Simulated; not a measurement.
Run report: SiNH₈F, molecular dynamics (part 1 of 3)

System: SiNH₈F.
Method: UKS B3LYP-D4/6-31G.

It belongs to a series of runs on one base structure; here: dynamics from the highest image of the converged band.

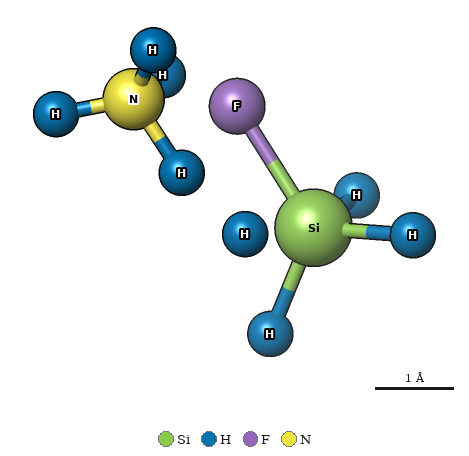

**Figure 1.** The starting structure (ball-and-stick view, seen at a tilt).

**Key numbers**

```csv
quantity,value
outcome,finished
mean temperature over the second half,985 K
trajectory,"200 steps, 100 fs"
ensemble,nve
temperature in the input,300.0 K
time step,0.5 fs
potential energy (last step),−12213.0271 eV
mean-field energy (last step),−12212.9028 eV
largest force (length of the vector) (last step),2.351 eV/Å
hardware,"1 thread of AMD EPYC (Zen 5), 128 GiB of memory available, shared host"
wall time,4 min
peak memory,0.16 GiB
```

So short a trajectory is not equilibrated.

**Input**
```yaml
crystal:
  periodic: [false, false, false]
  atoms:
    - { symbol: Si, position_ang: [-0.611052, 0.935017, -1.181044] }
    - { symbol: H, position_ang: [0.408026, -0.440131, -0.860968] }
    - { symbol: H, position_ang: [-1.416877, 0.0522, -2.117072] }
    - { symbol: H, position_ang: [0.567389, 1.57968, -1.886715] }
    - { symbol: H, position_ang: [-1.551382, 2.130654, -1.053537] }
    - { symbol: H, position_ang: [0.035895, -0.228935, 1.455008] }
    - { symbol: F, position_ang: [-0.736057, 0.853997, 0.668522] }
    - { symbol: H, position_ang: [0.7216, -0.967751, 0.214713] }
    - { symbol: "N", position_ang: [0.69232, -1.060545, 1.345275] }
    - { symbol: H, position_ang: [1.607621, -0.911484, 1.767326] }
    - { symbol: H, position_ang: [0.282516, -1.942601, 1.648793] }
magnetization:
  spin_polarized: true
basis:
  gaussian: { orbitals: "6-31G" }
hamiltonian:
  xc: b3lyp
  dispersion: d4
md:
  timestep: 0.5
  n_steps: 200
  ensemble: nve
  temperature: 300.0
  initial_velocities: maxwell_boltzmann
  seed: 9867
```

Command:
```bash
dft run input.yaml --threads 1 --pin off --max-ram 2048MiB --backend cpu --events-out ev --progress --plain --runs-dir out
```

**The program's output**
```
Engine: dft, x86_64-unknown-linux-gnu
Functional definition: B3LYP
  parameter a0 = 0.2
  parameter ax = 0.72
  parameter ac = 0.81
  exchange = (1 - a0 - ax)*slater_x + ax*b88_x + a0*exact_x
  correlation = (1 - ac)*vwn_rpa_c + ac*lyp_c
660 factors; integrals over basis functions are off by at most 3.9e-4 eV
mean field evaluation 1: about -12208.0703 eV, gradient 3.4e1 eV
mean field evaluation 2: about -12204.2871 eV, gradient 4.7e1 eV
mean field evaluation 4: about -12212.0754 eV, gradient 2.2e0 eV
mean field evaluation 8: about -12212.0940 eV, gradient 5.4e-2 eV
mean field -12212.09402186 eV, -448.7861776488 hartree, gradient 2.1e-5 eV, S^2 0.000000; 0 other end points of the search recorded, 0 dependent functions left out
the calculation of the forces begins
reference -12212.09425211 eV, -448.7861861101 hartree; 19, 19 occupied and 28, 28 virtual orbitals, 660 factors
md step     0: t =     0.00 fs  T =   300.0 K  F+E_penalty+E_count = -12212.31686780 eV  E_kin = 0.349002 eV  conserved = -12211.96786581 eV  (25 SCF iters)
these checks for a lower state are left out or cut short: starts, cluster_reference, orbital_swaps, neighbouring_geometries, increment
660 factors; integrals over basis functions are off by at most 3.8e-4 eV
mean field evaluation 16: about -12212.0796 eV, gradient 3.6e-3 eV
mean field -12212.07863584 eV, -448.7856122227 hartree, gradient 3.2e-5 eV, S^2 0.000000; 0 other end points of the search recorded, 0 dependent functions left out
the calculation of the forces begins
reference -12212.07886622 eV, -448.7856206894 hartree; 19, 19 occupied and 28, 28 virtual orbitals, 660 factors
md step     1: t =     0.50 fs  T =   287.5 K  F+E_penalty+E_count = -12212.30182295 eV  E_kin = 0.334435 eV  conserved = -12211.96738844 eV  (25 SCF iters, 3 dispersion substeps)
[... from here on the SCF iterations and repeated set-up lines of each step are left out, up to the last step ...]
md step     2: t =     1.00 fs  T =   255.0 K  F+E_penalty+E_count = -12212.26323472 eV  E_kin = 0.296617 eV  conserved = -12211.96661813 eV  (25 SCF iters, 3 dispersion substeps)
md step     3: t =     1.50 fs  T =   212.2 K  F+E_penalty+E_count = -12212.21263665 eV  E_kin = 0.246809 eV  conserved = -12211.96582801 eV  (24 SCF iters, 3 dispersion substeps)
md step     4: t =     2.00 fs  T =   169.4 K  F+E_penalty+E_count = -12212.16225088 eV  E_kin = 0.197056 eV  conserved = -12211.96519463 eV  (25 SCF iters, 3 dispersion substeps)
md step     5: t =     2.50 fs  T =   135.2 K  F+E_penalty+E_count = -12212.12204457 eV  E_kin = 0.157234 eV  conserved = -12211.96481101 eV  (25 SCF iters, 3 dispersion substeps)
md step     6: t =     3.00 fs  T =   114.7 K  F+E_penalty+E_count = -12212.09809607 eV  E_kin = 0.133378 eV  conserved = -12211.96471783 eV  (23 SCF iters, 3 dispersion substeps)
md step     7: t =     3.50 fs  T =   109.1 K  F+E_penalty+E_count = -12212.09186888 eV  E_kin = 0.126948 eV  conserved = -12211.96492046 eV  (23 SCF iters, 3 dispersion substeps)
md step     8: t =     4.00 fs  T =   115.9 K  F+E_penalty+E_count = -12212.10015895 eV  E_kin = 0.134778 eV  conserved = -12211.96538125 eV  (25 SCF iters, 3 dispersion substeps)
md step     9: t =     4.50 fs  T =   128.8 K  F+E_penalty+E_count = -12212.11582063 eV  E_kin = 0.149830 eV  conserved = -12211.96599105 eV  (25 SCF iters, 3 dispersion substeps)
md step    10: t =     5.00 fs  T =   140.2 K  F+E_penalty+E_count = -12212.12965645 eV  E_kin = 0.163114 eV  conserved = -12211.96654207 eV  (25 SCF iters, 3 dispersion substeps)
md step    11: t =     5.50 fs  T =   143.6 K  F+E_penalty+E_count = -12212.13376279 eV  E_kin = 0.167006 eV  conserved = -12211.96675662 eV  (25 SCF iters, 3 dispersion substeps)
md step    12: t =     6.00 fs  T =   136.9 K  F+E_penalty+E_count = -12212.12570736 eV  E_kin = 0.159269 eV  conserved = -12211.96643882 eV  (25 SCF iters, 3 dispersion substeps)
md step    13: t =     6.50 fs  T =   125.0 K  F+E_penalty+E_count = -12212.11114363 eV  E_kin = 0.145428 eV  conserved = -12211.96571604 eV  (25 SCF iters, 3 dispersion substeps)
md step    14: t =     7.00 fs  T =   117.2 K  F+E_penalty+E_count = -12212.10147444 eV  E_kin = 0.136368 eV  conserved = -12211.96510680 eV  (25 SCF iters, 3 dispersion substeps)
md step    15: t =     7.50 fs  T =   121.1 K  F+E_penalty+E_count = -12212.10601596 eV  E_kin = 0.140874 eV  conserved = -12211.96514201 eV  (25 SCF iters, 3 dispersion substeps)
md step    16: t =     8.00 fs  T =   136.2 K  F+E_penalty+E_count = -12212.12431296 eV  E_kin = 0.158490 eV  conserved = -12211.96582294 eV  (25 SCF iters, 3 dispersion substeps)
md step    17: t =     8.50 fs  T =   154.3 K  F+E_penalty+E_count = -12212.14612678 eV  E_kin = 0.179519 eV  conserved = -12211.96660741 eV  (25 SCF iters, 3 dispersion substeps)
md step    18: t =     9.00 fs  T =   165.3 K  F+E_penalty+E_count = -12212.15925128 eV  E_kin = 0.192289 eV  conserved = -12211.96696273 eV  (24 SCF iters, 3 dispersion substeps)
md step    19: t =     9.50 fs  T =   163.9 K  F+E_penalty+E_count = -12212.15749343 eV  E_kin = 0.190712 eV  conserved = -12211.96678158 eV  (25 SCF iters, 3 dispersion substeps)
md step    20: t =    10.00 fs  T =   151.7 K  F+E_penalty+E_count = -12212.14271888 eV  E_kin = 0.176421 eV  conserved = -12211.96629832 eV  (26 SCF iters, 3 dispersion substeps)
md step    21: t =    10.50 fs  T =   134.0 K  F+E_penalty+E_count = -12212.12172047 eV  E_kin = 0.155926 eV  conserved = -12211.96579443 eV  (25 SCF iters, 3 dispersion substeps)
md step    22: t =    11.00 fs  T =   117.4 K  F+E_penalty+E_count = -12212.10203110 eV  E_kin = 0.136607 eV  conserved = -12211.96542377 eV  (25 SCF iters, 3 dispersion substeps)
md step    23: t =    11.50 fs  T =   106.7 K  F+E_penalty+E_count = -12212.08938979 eV  E_kin = 0.124171 eV  conserved = -12211.96521844 eV  (24 SCF iters, 3 dispersion substeps)
md step    24: t =    12.00 fs  T =   104.7 K  F+E_penalty+E_count = -12212.08701598 eV  E_kin = 0.121852 eV  conserved = -12211.96516366 eV  (25 SCF iters, 3 dispersion substeps)
md step    25: t =    12.50 fs  T =   112.1 K  F+E_penalty+E_count = -12212.09569334 eV  E_kin = 0.130441 eV  conserved = -12211.96525201 eV  (25 SCF iters, 3 dispersion substeps)
md step    26: t =    13.00 fs  T =   127.6 K  F+E_penalty+E_count = -12212.11388532 eV  E_kin = 0.148400 eV  conserved = -12211.96548533 eV  (25 SCF iters, 3 dispersion substeps)
md step    27: t =    13.50 fs  T =   147.8 K  F+E_penalty+E_count = -12212.13780120 eV  E_kin = 0.171955 eV  conserved = -12211.96584655 eV  (25 SCF iters, 3 dispersion substeps)
md step    28: t =    14.00 fs  T =   168.1 K  F+E_penalty+E_count = -12212.16182375 eV  E_kin = 0.195566 eV  conserved = -12211.96625783 eV  (25 SCF iters, 3 dispersion substeps)
md step    29: t =    14.50 fs  T =   183.4 K  F+E_penalty+E_count = -12212.17986958 eV  E_kin = 0.213311 eV  conserved = -12211.96655809 eV  (25 SCF iters, 3 dispersion substeps)
md step    30: t =    15.00 fs  T =   190.3 K  F+E_penalty+E_count = -12212.18791683 eV  E_kin = 0.221369 eV  conserved = -12211.96654796 eV  (25 SCF iters, 3 dispersion substeps)
md step    31: t =    15.50 fs  T =   189.8 K  F+E_penalty+E_count = -12212.18689351 eV  E_kin = 0.220754 eV  conserved = -12211.96613946 eV  (25 SCF iters, 3 dispersion substeps)
md step    32: t =    16.00 fs  T =   187.5 K  F+E_penalty+E_count = -12212.18364966 eV  E_kin = 0.218111 eV  conserved = -12211.96553898 eV  (24 SCF iters, 3 dispersion substeps)
md step    33: t =    16.50 fs  T =   191.1 K  F+E_penalty+E_count = -12212.18752680 eV  E_kin = 0.222301 eV  conserved = -12211.96522535 eV  (24 SCF iters, 3 dispersion substeps)
md step    34: t =    17.00 fs  T =   204.3 K  F+E_penalty+E_count = -12212.20322025 eV  E_kin = 0.237652 eV  conserved = -12211.96556834 eV  (24 SCF iters, 3 dispersion substeps)
md step    35: t =    17.50 fs  T =   222.7 K  F+E_penalty+E_count = -12212.22551019 eV  E_kin = 0.259086 eV  conserved = -12211.96642446 eV  (24 SCF iters, 3 dispersion substeps)
md step    36: t =    18.00 fs  T =   235.7 K  F+E_penalty+E_count = -12212.24145393 eV  E_kin = 0.274231 eV  conserved = -12211.96722293 eV  (24 SCF iters, 3 dispersion substeps)
md step    37: t =    18.50 fs  T =   233.2 K  F+E_penalty+E_count = -12212.23878905 eV  E_kin = 0.271334 eV  conserved = -12211.96745457 eV  (24 SCF iters, 3 dispersion substeps)
md step    38: t =    19.00 fs  T =   212.0 K  F+E_penalty+E_count = -12212.21363355 eV  E_kin = 0.246622 eV  conserved = -12211.96701137 eV  (24 SCF iters, 3 dispersion substeps)
md step    39: t =    19.50 fs  T =   177.3 K  F+E_penalty+E_count = -12212.17238338 eV  E_kin = 0.206234 eV  conserved = -12211.96614956 eV  (24 SCF iters, 3 dispersion substeps)
md step    40: t =    20.00 fs  T =   139.9 K  F+E_penalty+E_count = -12212.12803511 eV  E_kin = 0.162770 eV  conserved = -12211.96526542 eV  (24 SCF iters, 3 dispersion substeps)
md step    41: t =    20.50 fs  T =   111.3 K  F+E_penalty+E_count = -12212.09416486 eV  E_kin = 0.129476 eV  conserved = -12211.96468899 eV  (24 SCF iters, 3 dispersion substeps)
md step    42: t =    21.00 fs  T =    99.0 K  F+E_penalty+E_count = -12212.07976236 eV  E_kin = 0.115193 eV  conserved = -12211.96456973 eV  (26 SCF iters, 3 dispersion substeps)
md step    43: t =    21.50 fs  T =   104.8 K  F+E_penalty+E_count = -12212.08676733 eV  E_kin = 0.121900 eV  conserved = -12211.96486774 eV  (24 SCF iters, 3 dispersion substeps)
md step    44: t =    22.00 fs  T =   124.7 K  F+E_penalty+E_count = -12212.11052978 eV  E_kin = 0.145102 eV  conserved = -12211.96542764 eV  (24 SCF iters, 3 dispersion substeps)
md step    45: t =    22.50 fs  T =   151.4 K  F+E_penalty+E_count = -12212.14214849 eV  E_kin = 0.176078 eV  conserved = -12211.96607056 eV  (24 SCF iters, 3 dispersion substeps)
md step    46: t =    23.00 fs  T =   176.0 K  F+E_penalty+E_count = -12212.17133374 eV  E_kin = 0.204696 eV  conserved = -12211.96663777 eV  (25 SCF iters, 3 dispersion substeps)
md step    47: t =    23.50 fs  T =   190.9 K  F+E_penalty+E_count = -12212.18908576 eV  E_kin = 0.222109 eV  conserved = -12211.96697660 eV  (24 SCF iters, 3 dispersion substeps)
md step    48: t =    24.00 fs  T =   192.0 K  F+E_penalty+E_count = -12212.19025937 eV  E_kin = 0.223332 eV  conserved = -12211.96692749 eV  (24 SCF iters, 3 dispersion substeps)
md step    49: t =    24.50 fs  T =   180.2 K  F+E_penalty+E_count = -12212.17603554 eV  E_kin = 0.209645 eV  conserved = -12211.96639089 eV  (24 SCF iters, 3 dispersion substeps)
md step    50: t =    25.00 fs  T =   163.1 K  F+E_penalty+E_count = -12212.15518250 eV  E_kin = 0.189698 eV  conserved = -12211.96548473 eV  (23 SCF iters, 3 dispersion substeps)
md step    51: t =    25.50 fs  T =   152.3 K  F+E_penalty+E_count = -12212.14186783 eV  E_kin = 0.177232 eV  conserved = -12211.96463554 eV  (24 SCF iters, 3 dispersion substeps)
md step    52: t =    26.00 fs  T =   158.7 K  F+E_penalty+E_count = -12212.14901538 eV  E_kin = 0.184645 eV  conserved = -12211.96437058 eV  (23 SCF iters, 3 dispersion substeps)
md step    53: t =    26.50 fs  T =   185.3 K  F+E_penalty+E_count = -12212.18046541 eV  E_kin = 0.215580 eV  conserved = -12211.96488545 eV  (23 SCF iters, 3 dispersion substeps)
md step    54: t =    27.00 fs  T =   225.4 K  F+E_penalty+E_count = -12212.22810064 eV  E_kin = 0.262241 eV  conserved = -12211.96585983 eV  (24 SCF iters, 3 dispersion substeps)
md step    55: t =    27.50 fs  T =   266.3 K  F+E_penalty+E_count = -12212.27659700 eV  E_kin = 0.309848 eV  conserved = -12211.96674877 eV  (24 SCF iters, 3 dispersion substeps)
md step    56: t =    28.00 fs  T =   296.3 K  F+E_penalty+E_count = -12212.31191860 eV  E_kin = 0.344740 eV  conserved = -12211.96717813 eV  (25 SCF iters, 3 dispersion substeps)
md step    57: t =    28.50 fs  T =   310.0 K  F+E_penalty+E_count = -12212.32773029 eV  E_kin = 0.360665 eV  conserved = -12211.96706550 eV  (23 SCF iters, 3 dispersion substeps)
md step    58: t =    29.00 fs  T =   309.7 K  F+E_penalty+E_count = -12212.32680985 eV  E_kin = 0.360291 eV  conserved = -12211.96651891 eV  (23 SCF iters, 3 dispersion substeps)
md step    59: t =    29.50 fs  T =   303.3 K  F+E_penalty+E_count = -12212.31860720 eV  E_kin = 0.352872 eV  conserved = -12211.96573498 eV  (23 SCF iters, 3 dispersion substeps)
md step    60: t =    30.00 fs  T =   301.5 K  F+E_penalty+E_count = -12212.31573843 eV  E_kin = 0.350732 eV  conserved = -12211.96500597 eV  (23 SCF iters, 3 dispersion substeps)
md step    61: t =    30.50 fs  T =   313.6 K  F+E_penalty+E_count = -12212.32956122 eV  E_kin = 0.364874 eV  conserved = -12211.96468733 eV  (23 SCF iters, 3 dispersion substeps)
md step    62: t =    31.00 fs  T =   343.8 K  F+E_penalty+E_count = -12212.36493184 eV  E_kin = 0.399938 eV  conserved = -12211.96499386 eV  (24 SCF iters, 3 dispersion substeps)
md step    63: t =    31.50 fs  T =   387.9 K  F+E_penalty+E_count = -12212.41710238 eV  E_kin = 0.451300 eV  conserved = -12211.96580217 eV  (24 SCF iters, 3 dispersion substeps)
md step    64: t =    32.00 fs  T =   435.7 K  F+E_penalty+E_count = -12212.47360042 eV  E_kin = 0.506882 eV  conserved = -12211.96671842 eV  (25 SCF iters, 3 dispersion substeps)
md step    65: t =    32.50 fs  T =   475.2 K  F+E_penalty+E_count = -12212.52017588 eV  E_kin = 0.552833 eV  conserved = -12211.96734294 eV  (24 SCF iters, 3 dispersion substeps)
md step    66: t =    33.00 fs  T =   498.2 K  F+E_penalty+E_count = -12212.54704643 eV  E_kin = 0.579601 eV  conserved = -12211.96744566 eV  (23 SCF iters, 3 dispersion substeps)
md step    67: t =    33.50 fs  T =   503.5 K  F+E_penalty+E_count = -12212.55270426 eV  E_kin = 0.585732 eV  conserved = -12211.96697270 eV  (24 SCF iters, 3 dispersion substeps)
md step    68: t =    34.00 fs  T =   497.5 K  F+E_penalty+E_count = -12212.54478768 eV  E_kin = 0.578728 eV  conserved = -12211.96606015 eV  (24 SCF iters, 3 dispersion substeps)
md step    69: t =    34.50 fs  T =   492.2 K  F+E_penalty+E_count = -12212.53770272 eV  E_kin = 0.572608 eV  conserved = -12211.96509433 eV  (24 SCF iters, 3 dispersion substeps)
md step    70: t =    35.00 fs  T =   500.2 K  F+E_penalty+E_count = -12212.54645677 eV  E_kin = 0.581858 eV  conserved = -12211.96459898 eV  (25 SCF iters, 3 dispersion substeps)
md step    71: t =    35.50 fs  T =   527.7 K  F+E_penalty+E_count = -12212.57874240 eV  E_kin = 0.613877 eV  conserved = -12211.96486550 eV  (24 SCF iters, 3 dispersion substeps)
md step    72: t =    36.00 fs  T =   571.5 K  F+E_penalty+E_count = -12212.63060189 eV  E_kin = 0.664903 eV  conserved = -12211.96569856 eV  (24 SCF iters, 3 dispersion substeps)
md step    73: t =    36.50 fs  T =   621.1 K  F+E_penalty+E_count = -12212.68921164 eV  E_kin = 0.722606 eV  conserved = -12211.96660569 eV  (24 SCF iters, 3 dispersion substeps)
md step    74: t =    37.00 fs  T =   664.5 K  F+E_penalty+E_count = -12212.74023831 eV  E_kin = 0.773056 eV  conserved = -12211.96718273 eV  (24 SCF iters, 3 dispersion substeps)
md step    75: t =    37.50 fs  T =   693.7 K  F+E_penalty+E_count = -12212.77434193 eV  E_kin = 0.807066 eV  conserved = -12211.96727631 eV  (24 SCF iters, 3 dispersion substeps)
md step    76: t =    38.00 fs  T =   707.6 K  F+E_penalty+E_count = -12212.79007247 eV  E_kin = 0.823161 eV  conserved = -12211.96691153 eV  (24 SCF iters, 3 dispersion substeps)
md step    77: t =    38.50 fs  T =   711.2 K  F+E_penalty+E_count = -12212.79363849 eV  E_kin = 0.827413 eV  conserved = -12211.96622520 eV  (24 SCF iters, 3 dispersion substeps)
md step    78: t =    39.00 fs  T =   714.2 K  F+E_penalty+E_count = -12212.79636403 eV  E_kin = 0.830866 eV  conserved = -12211.96549776 eV  (24 SCF iters, 3 dispersion substeps)
md step    79: t =    39.50 fs  T =   726.1 K  F+E_penalty+E_count = -12212.80984799 eV  E_kin = 0.844721 eV  conserved = -12211.96512696 eV  (23 SCF iters, 3 dispersion substeps)
md step    80: t =    40.00 fs  T =   751.7 K  F+E_penalty+E_count = -12212.83986110 eV  E_kin = 0.874478 eV  conserved = -12211.96538271 eV  (23 SCF iters, 3 dispersion substeps)
md step    81: t =    40.50 fs  T =   787.8 K  F+E_penalty+E_count = -12212.88256833 eV  E_kin = 0.916443 eV  conserved = -12211.96612504 eV  (24 SCF iters, 3 dispersion substeps)
md step    82: t =    41.00 fs  T =   825.1 K  F+E_penalty+E_count = -12212.92672773 eV  E_kin = 0.959836 eV  conserved = -12211.96689207 eV  (24 SCF iters, 3 dispersion substeps)
md step    83: t =    41.50 fs  T =   853.7 K  F+E_penalty+E_count = -12212.96049564 eV  E_kin = 0.993177 eV  conserved = -12211.96731820 eV  (24 SCF iters, 3 dispersion substeps)
md step    84: t =    42.00 fs  T =   868.0 K  F+E_penalty+E_count = -12212.97710405 eV  E_kin = 1.009779 eV  conserved = -12211.96732477 eV  (23 SCF iters, 3 dispersion substeps)
```
